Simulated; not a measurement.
**Mo3Ru: from a guess to a relaxed structure**

Aim: relax a trial structure of Mo3Ru and see where it ends.

Program: an electronic-structure code. Level of theory: DFT PBE, scalar-relativistic, plane waves, PAW. These are calculated values, not measurements.

**1. The structure to begin with**

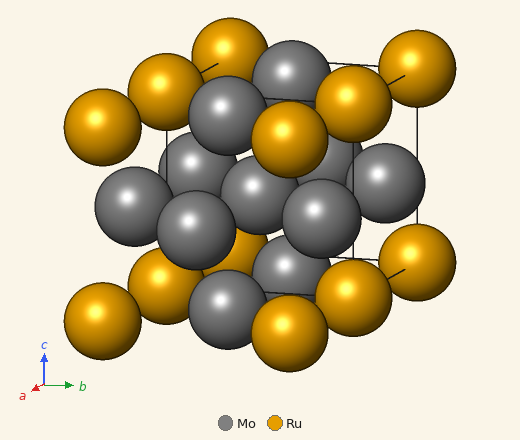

Start, viewed slightly off an axis; molybdenum grey, ruthenium amber. 2×1×1 cells are drawn. Atoms on the faces are drawn again on the opposite ones.

Coordinates:

```cif
data_structure
_symmetry_space_group_name_H-M 'Pm-3m'
_symmetry_Int_Tables_number 221
_cell_length_a 3.9828
_cell_length_b 3.9828
_cell_length_c 3.9828
_cell_angle_alpha 90.000
_cell_angle_beta 90.000
_cell_angle_gamma 90.000
_cell_volume 63.18
loop_
_atom_site_label
_atom_site_type_symbol
_atom_site_symmetry_multiplicity
_atom_site_Wyckoff_symbol
_atom_site_fract_x
_atom_site_fract_y
_atom_site_fract_z
_atom_site_occupancy
Mo1 Mo 3 c 0.00000 0.50000 0.50000 1
Ru1 Ru 1 a 0.00000 0.00000 0.00000 1
```

A structure generator made this guess: species swapped into a database cell of Cu3Pt (Pm-3m, No. 221), with Mo on the Cu sites and Ru on the Pt sites. Its size is a rough estimate.

**2. A first look at the guess**

input.yaml reads:

```yaml
crystal:
  lattice:
    - [3.98282195, 0.0, 0.0]
    - [0.0, 3.98282195, 0.0]
    - [0.0, 0.0, 3.98282195]
  atoms:
    - { symbol: Mo, position: [0.0, 0.5, 0.5] }
    - { symbol: Mo, position: [0.5, 0.0, 0.5] }
    - { symbol: Mo, position: [0.5, 0.5, 0.0] }
    - { symbol: Ru, position: [0.0, 0.0, 0.0] }
basis:
  ecutwfc: 420
kpoints:
  mp_grid: { grid: [4, 4, 4] }
hamiltonian:
  xc: pbe
scf:
  occupations: { method: gaussian, width: 0.1 }
  lower_state_search: "off"
output:
  forces: true
  stress: true
  eigenvalues: true
```

Run with:

```
$ dft run input.yaml --threads 1 --pin off --max-ram 2560MiB --backend cpu --events-out ev --progress --plain --runs-dir out
```

The program printed, shortened:

```text
[...]
SCF converged after 6 iterations
Free energy (F): -20745.875340 eV
[...]
E sigma→0 (E₀):  -20745.871948 eV
Entropy (-TS):   -0.006784 eV (-1.696 meV/atom)
Fermi energy:    20.067059 eV
[...]
--- Forces (eV/Å), atoms counted from 1 ---
  atom   1  Mo     0.00000000    -0.00000000    -0.00000000
  atom   2  Mo     0.00000000    -0.00000000    -0.00000000
  atom   3  Mo     0.00000000    -0.00000000     0.00000000
  atom   4  Ru    -0.00000000    -0.00000000     0.00000000
[...]
--- Stress (GPa, compression-positive) ---
       -5.538368       0.000000       0.000000
        0.000000      -5.538368       0.000000
        0.000000       0.000000      -5.538368
  P = ⅓ Tr σ = -5.5384 GPa (-55.384 kbar)
--- Band table (eV; the first three rows and the last of 10) ---
[...]
```

It took 2.9 s on 1 thread of Intel Xeon at 2.50GHz (Skylake/Cascade Lake), shared host; peak memory 0.34 GiB.

From the probe: pressure -5.5 GPa, largest force 0.00 eV/Å, gap on this mesh none (metal). A guess like this is first relaxed loosely on the coarse mesh.

**3. A loose first relaxation**

Changes to input.yaml since step 2:

```diff
@@ -23 +23,6 @@
   eigenvalues: true
+relax:
+  adjacent_minimum: "off"
+  f_tol: 0.04
+  max_steps: 70
+  cell: { stress_tol: 0.4 }
```

Run with:

```
$ dft run input.yaml --threads 1 --pin off --max-ram 2560MiB --backend cpu --events-out ev --progress --plain --runs-dir out
```

The program printed:

```text
Warning: RAYON_NUM_THREADS=1 ignored (pool sized by the plan → 1); use --threads N
Engine: dft, x86_64-unknown-linux-gnu
Pseudopotentials: kind: paw
Pseudopotential: Mo, paw, valence charge 14, recommended cutoff 420 eV (normal), Mo.paw
Pseudopotential: Ru, paw, valence charge 16, recommended cutoff 420 eV (normal), Ru.paw
Functional definition: PBE
  parameter kappa = 0.804
  parameter beta = 0.06672455060314922
  exchange = pbe_x(kappa = kappa, mu = beta*pi^2/3)
  correlation = pbe_c(beta = beta)
Crystal: 4 atoms, lattice volume = 63.179 Å³
Basis set: ecut = 420 eV, 1237 PW (Γ), exchange–correlation on 54×54×54 points (8 copies of the dense FFT grid, shifted against one another)
Bands: 35, of which v1, the nominal top of the filled ones, is band 29 counted from 1 (28 counted from 0)
Symmetry: 48 space group operations
Space group: Pm-3m (ITA 221), of the structure as read, at distance tolerance 4.0e-5 Å
k-points: 10 of 64
Non-local potential: Mo, projectors of the file, l = 0: 3, l = 1: 2, l = 2: 2, l = 3: 1
Non-local potential: Ru, projectors of the file, l = 0: 3, l = 1: 2, l = 2: 2, l = 3: 1
PAW form: soft (Blöchl's): semilocal exchange-correlation on the pseudo side does not see the compensation charge
PAW one-centre angular grid: Mo, 590 points (default); XC on 64 Gauss nodes
PAW one-centre angular grid: Ru, 590 points (default); XC on 64 Gauss nodes
Initial density: superposition of atomic densities (neutral atoms: chi_scale 0, normalization atom), corrected by the library's trained network
Initial wavefunctions: pseudopotential atomic-orbital guess
Functional: x = pbe(κ = 0.804, μ = 0.2195149727645171), c = pbe(β = 0.06672455060314922)
SCF iter   1: F=—  HF=-20745.881876 eV  |F-HF|=—  |Δ(HF+E_count)|=         —  Δρ=1.22e-2  dr2=9.56e-2  ethr=1.77e-3  ⟨swp⟩=4.6  Hψ=1122  notcnv=0
preconditioner: auto → Resta (q_TF=auto, 2.690 Å⁻¹)  ε∞=36.7  [insulator: Δε(μ)=0.245 eV  Ē_g=3.988 eV  σ=0.100 eV  W_gap=0.76  n_scr=18 (ndim 8)  ℏωp=23.8 eV  f_vac=0.000  D(μ)=1.48/eV (n_scr^D=6)  ε∞_Penn≈36.7]
SCF iter   2: F=—  HF=-20745.876994 eV  |F-HF|=—  |Δ(HF+E_count)|=   4.88e-3  Δρ=5.96e-3  dr2=1.83e-2  ethr=1.65e-4  ⟨swp⟩=1.0  Hψ=430  notcnv=0
SCF iter   3: F=—  HF=-20745.875402 eV  |F-HF|=—  |Δ(HF+E_count)|=   1.59e-3  Δρ=7.57e-4  dr2=2.13e-4  ethr=3.16e-5  ⟨swp⟩=1.9  Hψ=371  notcnv=0
SCF iter   4: F=—  HF=-20745.875382 eV  |F-HF|=—  |Δ(HF+E_count)|=   2.03e-5  Δρ=1.31e-4  dr2=8.24e-6  ethr=3.67e-7  ⟨swp⟩=2.4  Hψ=571  notcnv=0
SCF iter   5: F=—  HF=-20745.875340 eV  |F-HF|=—  |Δ(HF+E_count)|=   4.14e-5  Δρ=3.58e-5  dr2=7.32e-7  ethr=1.42e-8  ⟨swp⟩=2.0  Hψ=447  notcnv=0
SCF iter   6: F=-20745.875340 eV  HF=-20745.875340 eV  |F-HF|=2.03e-8  |Δ(HF+E_count)|=   8.81e-8  Δρ=8.49e-6  dr2=4.19e-8  ethr=1.72e-10  ⟨swp⟩=6.7  Hψ=1416  notcnv=0
SCF 1 converged in 6 iterations: F = -20745.875340 eV  dr2 = 4.19e-8
relax step   1: F+E_penalty+E_count = -20745.87533999 eV  Δ(F+E_penalty+E_count) = +0.000e0 eV  max|allowed force component| = 1.870e-28 eV/Å  Δτ_max = 0.0000 Å  P = -5.538 GPa  Ω = 63.179 Å³  (6 SCF iters, dr2 threshold 1.00e-7 eV, accepted)
Crystal: 4 atoms, lattice volume = 58.654 Å³
Basis set: ecut = 420 eV, 1189 PW (Γ), exchange–correlation on 54×54×54 points (8 copies of the dense FFT grid, shifted against one another)
Initial density: handed on by an earlier stage of this run
Initial wavefunctions: those handed on with the density
iter 1 solved again at ethr=1.20e-4 eV; its pass at ethr=3.10e-3 eV (dr2=6.99e-2 eV) is discarded
SCF iter   1: F=—  HF=-20745.760667 eV  |F-HF|=—  |Δ(HF+E_count)|=         —  Δρ=8.75e-3  dr2=6.95e-2  ethr=1.20e-4  ⟨swp⟩=2.0  Hψ=1664  notcnv=0
preconditioner: auto → Resta (q_TF=auto, 2.723 Å⁻¹)  ε∞=33.1  [insulator: Δε(μ)=0.148 eV  Ē_g=4.364 eV  σ=0.100 eV  W_gap=0.58  n_scr=18 (ndim 8)  ℏωp=24.7 eV  f_vac=0.000  D(μ)=1.42/eV (n_scr^D=6)  ε∞_Penn≈33.1]
SCF iter   2: F=—  HF=-20745.756539 eV  |F-HF|=—  |Δ(HF+E_count)|=   4.13e-3  Δρ=3.79e-3  dr2=1.04e-2  ethr=1.20e-4  ⟨swp⟩=1.4  Hψ=355  notcnv=0
SCF iter   3: F=—  HF=-20745.756320 eV  |F-HF|=—  |Δ(HF+E_count)|=   2.20e-4  Δρ=7.88e-4  dr2=1.47e-4  ethr=1.79e-5  ⟨swp⟩=1.9  Hψ=396  notcnv=0
SCF iter   4: F=—  HF=-20745.756391 eV  |F-HF|=—  |Δ(HF+E_count)|=   7.12e-5  Δρ=9.13e-5  dr2=3.34e-6  ethr=2.53e-7  ⟨swp⟩=2.4  Hψ=587  notcnv=0
iter 5 did not close the SCF: its close was put off for the readings that it lacked (scf_convergence_deferred on its scf_iter line)
SCF iter   5: F=-20745.756391 eV  HF=-20745.756391 eV  |F-HF|=5.76e-8  |Δ(HF+E_count)|=   8.54e-8  Δρ=1.45e-5  dr2=1.13e-7  ethr=5.75e-9  ⟨swp⟩=2.0  Hψ=608  notcnv=0
SCF iter   6: F=-20745.756391 eV  HF=-20745.756391 eV  |F-HF|=2.25e-9  |Δ(HF+E_count)|=   2.76e-9  Δρ=3.76e-6  dr2=7.11e-9  ethr=1.96e-10  ⟨swp⟩=2.4  Hψ=1099  notcnv=0
SCF 2 converged in 6 iterations: F = -20745.756391 eV  dr2 = 7.11e-9
relax step   2: F+E_penalty+E_count = -20745.75639100 eV  Δ(F+E_penalty+E_count) = +1.189e-1 eV  max|allowed force component| = 1.377e-29 eV/Å  Δτ_max = 0.0000 Å  P = +15.424 GPa  Ω = 58.654 Å³  energy of the carried Pulay correction = +1.382e-3 eV  (6 SCF iters, dr2 threshold 4.00e-7 eV, rejected (line search))
Crystal: 4 atoms, lattice volume = 61.917 Å³
Basis set: ecut = 420 eV, 1213 PW (Γ), exchange–correlation on 54×54×54 points (8 copies of the dense FFT grid, shifted against one another)
iter 1 solved again at ethr=7.56e-5 eV; its pass at ethr=3.10e-3 eV (dr2=4.38e-2 eV) is discarded
SCF iter   1: F=—  HF=-20745.902396 eV  |F-HF|=—  |Δ(HF+E_count)|=         —  Δρ=6.58e-3  dr2=4.35e-2  ethr=7.56e-5  ⟨swp⟩=2.0  Hψ=1619  notcnv=0
preconditioner: auto → Resta (q_TF=auto, 2.699 Å⁻¹)  ε∞=35.4  [insulator: Δε(μ)=0.173 eV  Ē_g=4.103 eV  σ=0.100 eV  W_gap=0.63  n_scr=18 (ndim 8)  ℏωp=24.1 eV  f_vac=0.000  D(μ)=1.49/eV (n_scr^D=6)  ε∞_Penn≈35.4]
SCF iter   2: F=—  HF=-20745.899960 eV  |F-HF|=—  |Δ(HF+E_count)|=   2.44e-3  Δρ=2.83e-3  dr2=6.55e-3  ethr=7.50e-5  ⟨swp⟩=1.3  Hψ=354  notcnv=0
SCF iter   3: F=—  HF=-20745.899824 eV  |F-HF|=—  |Δ(HF+E_count)|=   1.36e-4  Δρ=5.86e-4  dr2=9.00e-5  ethr=1.13e-5  ⟨swp⟩=1.9  Hψ=402  notcnv=0
SCF iter   4: F=—  HF=-20745.899838 eV  |F-HF|=—  |Δ(HF+E_count)|=   1.33e-5  Δρ=5.74e-5  dr2=1.32e-6  ethr=1.55e-7  ⟨swp⟩=2.6  Hψ=564  notcnv=0
SCF iter   5: F=—  HF=-20745.899845 eV  |F-HF|=—  |Δ(HF+E_count)|=   7.88e-6  Δρ=9.88e-6  dr2=3.46e-8  ethr=2.28e-9  ⟨swp⟩=2.2  Hψ=616  notcnv=0
SCF iter   6: F=—  HF=-20745.899845 eV  |F-HF|=—  |Δ(HF+E_count)|=   1.71e-9  Δρ=2.36e-6  dr2=3.38e-9  ethr=4.41e-12  ⟨swp⟩=5.2  Hψ=1353  notcnv=0
SCF iter   7: F=-20745.899845 eV  HF=-20745.899845 eV  |F-HF|=1.27e-10  |Δ(HF+E_count)|=  1.60e-10  Δρ=5.41e-7  dr2=2.34e-10  ethr=4.41e-12  ⟨swp⟩=3.4  Hψ=972  notcnv=0
SCF 3 converged in 7 iterations: F = -20745.899845 eV  dr2 = 2.34e-10
relax step   3: F+E_penalty+E_count = -20745.89984541 eV  Δ(F+E_penalty+E_count) = -2.451e-2 eV  max|allowed force component| = 7.264e-30 eV/Å  Δτ_max = 0.0000 Å  P = -0.495 GPa  Ω = 61.917 Å³  energy of the carried Pulay correction = +3.753e-4 eV  (7 SCF iters, accepted)
Crystal: 4 atoms, lattice volume = 61.796 Å³
iter 1 solved again at ethr=9.88e-8 eV; its pass at ethr=3.10e-3 eV (dr2=5.73e-5 eV) is discarded
SCF iter   1: F=—  HF=-20745.900076 eV  |F-HF|=—  |Δ(HF+E_count)|=         —  Δρ=2.42e-4  dr2=5.86e-5  ethr=9.88e-8  ⟨swp⟩=2.0  Hψ=1601  notcnv=0
preconditioner: auto → Resta (q_TF=auto, 2.700 Å⁻¹)  ε∞=35.4  [insulator: Δε(μ)=0.203 eV  Ē_g=4.107 eV  σ=0.100 eV  W_gap=0.67  n_scr=18 (ndim 8)  ℏωp=24.1 eV  f_vac=0.000  D(μ)=1.32/eV (n_scr^D=6)  ε∞_Penn≈35.4]
SCF iter   2: F=—  HF=-20745.900062 eV  |F-HF|=—  |Δ(HF+E_count)|=   1.40e-5  Δρ=1.02e-4  dr2=8.22e-6  ethr=9.88e-8  ⟨swp⟩=1.6  Hψ=358  notcnv=0
iter 3 did not close the SCF: its close was put off for the readings that it lacked (scf_convergence_deferred on its scf_iter line)
SCF iter   3: F=-20745.900062 eV  HF=-20745.900062 eV  |F-HF|=6.38e-9  |Δ(HF+E_count)|=   2.79e-7  Δρ=2.25e-5  dr2=1.56e-7  ethr=1.42e-8  ⟨swp⟩=1.9  Hψ=378  notcnv=0
iter 4 did not close the SCF: its close was put off for the readings that it lacked (scf_convergence_deferred on its scf_iter line)
SCF iter   4: F=-20745.900062 eV  HF=-20745.900062 eV  |F-HF|=2.36e-9  |Δ(HF+E_count)|=   2.57e-8  Δρ=2.55e-6  dr2=4.09e-9  ethr=2.69e-10  ⟨swp⟩=2.2  Hψ=523  notcnv=0
iter 5 did not close the SCF: its close was put off for the readings that it lacked (scf_convergence_deferred on its scf_iter line)
SCF iter   5: F=-20745.900062 eV  HF=-20745.900062 eV  |F-HF|=1.53e-10  |Δ(HF+E_count)|=  4.37e-10  Δρ=5.14e-7  dr2=1.96e-10  ethr=7.05e-12  ⟨swp⟩=2.1  Hψ=557  notcnv=0
SCF iter   6: F=-20745.900062 eV  HF=-20745.900062 eV  |F-HF|=3.64e-12  |Δ(HF+E_count)|=  1.46e-11  Δρ=5.56e-8  dr2=1.39e-12  ethr=1.00e-12  ⟨swp⟩=1.2  Hψ=765  notcnv=0
SCF 4 converged in 6 iterations: F = -20745.900062 eV  dr2 = 1.39e-12
relax step   4: F+E_penalty+E_count = -20745.90006195 eV  Δ(F+E_penalty+E_count) = -2.165e-4 eV  max|allowed force component| = 4.470e-30 eV/Å  Δτ_max = 0.0000 Å  P = +0.019 GPa  Ω = 61.796 Å³  energy of the carried Pulay correction = +4.117e-4 eV  (6 SCF iters, dr2 threshold 4.00e-7 eV, accepted)
Initial wavefunctions: pseudopotential atomic-orbital guess (no wavefunctions were taken with the density)
iter 1 solved again at ethr=5.30e-8 eV; its pass at ethr=3.10e-3 eV (dr2=3.08e-5 eV) is discarded
SCF iter   1: F=—  HF=-20745.899668 eV  |F-HF|=—  |Δ(HF+E_count)|=         —  Δρ=5.12e-5  dr2=2.39e-7  ethr=5.30e-8  ⟨swp⟩=3.0  Hψ=2157  notcnv=0
preconditioner: auto → Resta (q_TF=auto, 2.700 Å⁻¹)  ε∞=35.4  [insulator: Δε(μ)=0.201 eV  Ē_g=4.107 eV  σ=0.100 eV  W_gap=0.67  n_scr=18 (ndim 8)  ℏωp=24.1 eV  f_vac=0.000  D(μ)=1.32/eV (n_scr^D=6)  ε∞_Penn≈35.4]
SCF iter   2: F=—  HF=-20745.899658 eV  |F-HF|=—  |Δ(HF+E_count)|=   9.64e-6  Δρ=2.68e-5  dr2=6.21e-8  ethr=4.11e-10  ⟨swp⟩=2.6  Hψ=650  notcnv=0
iter 3 did not close the SCF: its close was put off for the readings that it lacked (scf_convergence_deferred on its scf_iter line)
SCF iter   3: F=-20745.899658 eV  HF=-20745.899658 eV  |F-HF|=8.00e-11  |Δ(HF+E_count)|=   2.90e-8  Δρ=1.53e-6  dr2=3.83e-10  ethr=1.07e-10  ⟨swp⟩=2.6  Hψ=622  notcnv=0
iter 4 did not close the SCF: its close was put off for the readings that it lacked (scf_convergence_deferred on its scf_iter line)
SCF iter   4: F=-20745.899658 eV  HF=-20745.899658 eV  |F-HF|=3.64e-12  |Δ(HF+E_count)|=  1.75e-10  Δρ=1.98e-7  dr2=1.65e-11  ethr=1.00e-12  ⟨swp⟩=2.0  Hψ=469  notcnv=0
iter 5 did not close the SCF: its close was put off for the readings that it lacked (scf_convergence_deferred on its scf_iter line)
SCF iter   5: F=-20745.899658 eV  HF=-20745.899658 eV  |F-HF|=0.00e0  |Δ(HF+E_count)|=  7.28e-12  Δρ=7.75e-8  dr2=1.93e-12  ethr=1.00e-12  ⟨swp⟩=1.0  Hψ=350  notcnv=0
iter 6 did not close the SCF: its close was put off for the readings that it lacked (scf_convergence_deferred on its scf_iter line)
SCF iter   6: F=-20745.899658 eV  HF=-20745.899658 eV  |F-HF|=1.46e-11  |Δ(HF+E_count)|=  7.28e-12  Δρ=1.31e-8  dr2=8.21e-14  ethr=1.00e-12  ⟨swp⟩=1.0  Hψ=350  notcnv=0
SCF iter   7: F=-20745.899658 eV  HF=-20745.899658 eV  |F-HF|=7.28e-12  |Δ(HF+E_count)|=  7.28e-12  Δρ=2.76e-9  dr2=5.20e-15  ethr=1.00e-12  ⟨swp⟩=2.0  Hψ=750  notcnv=0
SCF 5 converged in 7 iterations: F = -20745.899658 eV  dr2 = 5.20e-15
relax step   5: F+E_penalty+E_count = -20745.89965800 eV  Δ(F+E_penalty+E_count) = +4.039e-4 eV  max|allowed force component| = 1.072e-29 eV/Å  Δτ_max = 0.0000 Å  P = +0.023 GPa  Ω = 61.796 Å³  stress off target by 2.30e-2 GPa  SCF on the basis re-selected at this cell (its energy is not comparable with the rows above)  (7 SCF iters)
basis re-selected at this cell: Δ(F+E_penalty+E_count) = +4.039e-4 eV, ΔP = +0.004 GPa vs the last step (what re-selecting the basis moved, of the pressure what is left beyond the Pulay correction that the steps carried, after the strain that the cell walked since its last selection, with what the two solves' SCF thresholds leave and, on support functions, any second-order correction that the steps lacked; it is no measure of the basis error at this ecutwfc). This SCF's stress stands 2.30e-2 GPa from its target on what of the cell is left free (relax.cell.stress_tol is 4.00e-1 GPa) and its largest allowed force component is 1.07e-29 eV/Å (relax.f_tol is 4.00e-2 eV/Å): within both
SCF converged after 7 iterations
Free energy (F): -20745.899658 eV
Harris-Foulkes:  -20745.899658 eV  (|F-HF|=7.28e-12)
Internal energy: -20745.893042 eV  (E = F + TS)
E sigma→0 (E₀):  -20745.896350 eV
Entropy (-TS):   -0.006616 eV (-1.654 meV/atom)
Fermi energy:    20.624858 eV
--- Per-component energies (eV) ---
  E_band       = -251.941686
  E_kinetic    = 1835.156674
  E_local      = -3746.849537  (includes V_loc(G=0)·N_el)
  E_nonlocal   = 771.103160
  E_hartree    = 1233.630750
  E_xc         = -740.393180
  E_vxc        = -925.409555  (∫ρ·V_xc dr)
  E_paw        = -13064.277643  (= ΣΔE_a)
  E_vpaw       = -653.203874  (= ΣTr[D̂ρ^β])
  E_aug_tail   = -0.000056  (compensation charges beyond the density's cutoff)
  E_ewald      = -7034.263210
  E_smearing   = -0.006616  (= −TS)
  E_closure    = 0.000000  (closes the sum)
  Σ components = -20745.899658   (vs F -20745.899658, Δ=0.00e0)
--- Forces (eV/Å), atoms counted from 1 ---
  atom   1  Mo    -0.00000000    -0.00000000    -0.00000000
  atom   2  Mo     0.00000000    -0.00000000     0.00000000
  atom   3  Mo     0.00000000    -0.00000000    -0.00000000
  atom   4  Ru     0.00000000     0.00000000    -0.00000000
  max |Σ_I F_I| component: 2.02e-29 eV/Å
--- Stress (GPa, compression-positive) ---
        0.023003       0.000000       0.000000
        0.000000       0.023003      -0.000000
        0.000000      -0.000000       0.023003
  P = ⅓ Tr σ = 0.0230 GPa (0.230 kbar)
--- Band table (eV; the first three rows and the last of 10) ---
  k-point 0: bands = ["-51.7788", "-40.0748", "-39.8194", "-39.8194", "-21.7815", "-21.7815", "-21.7815", "-14.4943", "-14.4943", "-14.4943", "-13.9247", "-13.9247", "-13.9247", "-13.5414", "-13.5414", "-13.5414", "13.7845", "15.4632", "15.4632", "15.4655", "16.0786", "16.0786", "16.0786", "19.4980", "19.4980", "19.4980", "21.8588", "21.8588", "24.0681", "24.0681", "24.1292", "24.1292", "24.1292", "24.6807", "24.6807"]
  k-point 1: bands = ["-51.7785", "-40.0430", "-39.8523", "-39.8190", "-21.7791", "-21.7791", "-21.7789", "-14.4249", "-14.4249", "-14.3781", "-13.9545", "-13.9545", "-13.9371", "-13.6995", "-13.5959", "-13.5959", "14.6012", "15.9168", "16.0539", "16.1110", "16.4558", "16.7049", "16.7049", "18.8499", "19.9287", "19.9287", "21.0446", "21.3459", "21.3459", "22.0254", "22.5105", "23.0271", "23.4488", "23.6036", "23.6036"]
  k-point 2: bands = ["-51.7783", "-39.9915", "-39.9049", "-39.8185", "-21.7766", "-21.7766", "-21.7763", "-14.3321", "-14.3321", "-14.1240", "-14.0072", "-14.0072", "-13.9951", "-13.9496", "-13.6510", "-13.6510", "16.0899", "16.2343", "16.8354", "17.0485", "17.2920", "17.7622", "18.2657", "18.2657", "18.7201", "18.7201", "19.7923", "20.8000", "21.1583", "21.1583", "21.5188", "21.9333", "21.9333", "22.0821", "22.4486"]
  k-point 9: bands = ["-51.7777", "-39.9033", "-39.9033", "-39.9033", "-21.7933", "-21.7933", "-21.7933", "-14.8157", "-14.4166", "-14.4166", "-14.4166", "-13.6005", "-13.6005", "-13.6005", "-13.5565", "-13.5565", "15.7107", "15.8449", "15.8449", "15.8449", "18.8172", "18.8172", "19.2998", "19.2998", "19.2998", "19.7340", "19.7340", "19.7340", "22.1014", "22.1014", "22.1014", "22.4484", "23.7725", "23.7725", "23.7725"]
--- Relaxed structure (4 steps of the walk, 3 accepted, 1 SCFs on fresh bases) ---
  F+E_penalty+E_count = -20745.89965800 eV   max|allowed force component| = 1.072e-29 eV/Å   (the final SCF, on the basis selected at the relaxed cell)
  cell:  # Å, volume = 61.7960 Å³
    - [3.9535448801190416, 1.5246945393065616e-34, -1.2839532962581572e-34]
    - [1.5246945393065616e-34, 3.9535448801190416, 0.0]
    - [-1.2839532962581572e-34, 0.0, 3.9535448801190416]
  atoms:
    - { symbol: Mo, position: [-2.5543612334351114e-47, 0.5, 0.5] }
    - { symbol: Mo, position: [0.5, -2.322632533070118e-47, 0.5] }
    - { symbol: Mo, position: [0.5, 0.5, 2.462685403878949e-47] }
    - { symbol: Ru, position: [-5.760849476573627e-47, 2.2046988553487536e-48, -2.1188014973481534e-47] }
```

Run time: 16 s. Hardware: 1 thread of Intel Xeon at 2.50GHz (Skylake/Cascade Lake), shared host; peak memory 0.35 GiB.

Relaxation path:

```csv
step,energy from step 1 (eV/cell),largest force component (eV/Å),pressure (GPa),volume (Å³)
1,0.0000,0.0000,-5.54,63.18
2,0.1189,0.0000,15.42,58.65
3,-0.0245,0.0000,-0.49,61.92
4,-0.0247,0.0000,0.02,61.80
5,-0.0243,0.0000,0.02,61.80
```

Step 1 is the start. Step 5 repeats the geometry before it on a plane-wave basis chosen anew for that cell, so its energy need not be comparable with the rows above. Step 2 was tried and not accepted.

|  | before | after | change |
| --- | --- | --- | --- |
| a (Å) | 3.983 | 3.954 | -0.7 % |
| b (Å) | 3.983 | 3.954 | -0.7 % |
| c (Å) | 3.983 | 3.954 | -0.7 % |
| volume (Å³/atom) | 15.79 | 15.45 | -2.2 % |
| shortest distance (Å) | 2.816 | 2.796 | -0.7 % |
| space group (0.01 Å) | Pm-3m | Pm-3m | same |

Forces and stress were held to the start's 48 operations: a distortion of lower symmetry was not tested.

(Continued in part 2 of 2.)
